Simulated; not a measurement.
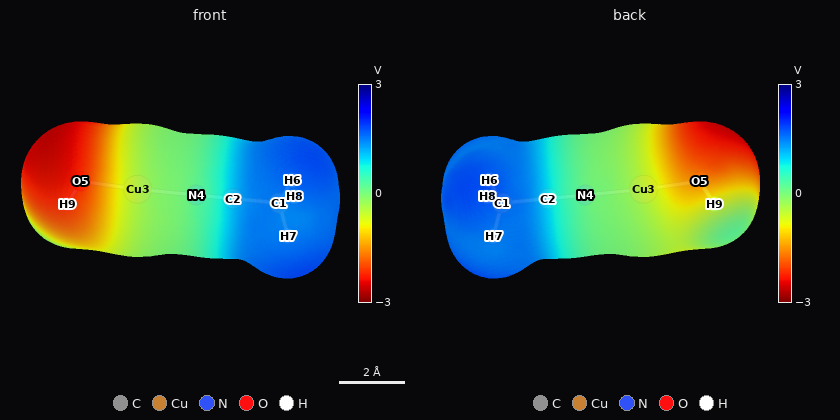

Figure 1: C$_{2}$H$_{4}$CuNO (SMILES CC#[N+][Cu-][OH]). The electrostatic potential painted on the density surface at 0.001 e/bohr³, seen from the front and from behind; red is negative and blue positive.

Geometry: PBE0-D4/def2-SVP.

Theory: isolated molecule in a Gaussian basis; Kohn-Sham density functional theory, functional PBE0.

The calculation's input:

```
crystal:
  periodic: [false, false, false]
  atoms:
    - {symbol: C, position_ang: [0.356828, -1.950166, 0.873456]}
    - {symbol: C, position_ang: [0.158481, -0.617009, 0.346560]}
    - {symbol: Cu, position_ang: [-0.246261, 2.131170, -0.739438]}
    - {symbol: "N", position_ang: [0.001248, 0.448705, -0.074650]}
    - {symbol: O, position_ang: [-0.408432, 3.791922, -1.345452]}
    - {symbol: H, position_ang: [1.167538, -1.942574, 1.616638]}
    - {symbol: H, position_ang: [-0.564642, -2.306952, 1.356480]}
    - {symbol: H, position_ang: [0.625179, -2.642212, 0.061746]}
    - {symbol: H, position_ang: [-1.209929, 3.891298, -1.869036]}
basis:
  gaussian:
    orbitals: def2-TZVPD
output:
  forces: true
  orbitals: {seedname: orbitals}
hamiltonian:
  xc: pbe0
```

Launched as:

```sh
dft run input.yaml --threads 2 --pin off --max-ram 5220MiB --events-out events.jsonl --progress --plain --runs-dir runs
```

Question: Describe the electrostatic potential map.

Answer: The most negative region (about −2.6 V) lies over O5, the most positive (about +1.8 V) over H6, H7 and H8. O5 is a likely acceptor of a hydrogen bond.

Question: How polar is the molecule by this calculation?

Answer: Its dipole moment is 9.63 D.

The run behind this (9 atoms in its input) took 10 s of wall time on 2 threads of Arm Neoverse V2. The host was shared with other jobs. The program was a development build.
